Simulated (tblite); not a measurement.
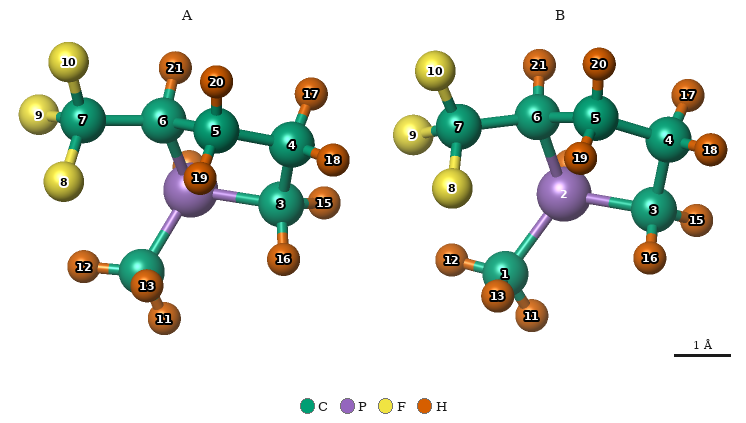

Two geometries of C6H11F3P (charge +1), drawn at one scale. One is the start of a relaxation, the other its converged end. Style: ball-and-stick. Shown at a tilt.

All numbers below come from tblite, GFN2-xTB geometry optimisation, gas phase. 

Question: Which of the two is the end point?

Answer: Structure B is the relaxed one. The atom that moves furthest after the best rigid fit is an H atom (0.57 Å). Largest moves by element: H 0.57 Å, F 0.41 Å, C 0.34 Å, P 0.20 Å. Among the contacts that change: C–F 1.355 → 1.320 Å, H–P 1.406 → 1.380 Å, C–C 1.511 → 1.536 Å, C–P 1.783 → 1.799 Å. Among the angles between lasting bonds that change: C–P–C 106.1° → 118.0°, C–P–C 103.5° → 114.6°, C–P–H 118.0° → 108.9°. Over 109 geometry steps the energy falls by 7.79 kcal/mol. The run took 1.5 s on 1 thread of Arm Neoverse N1 (shared host).
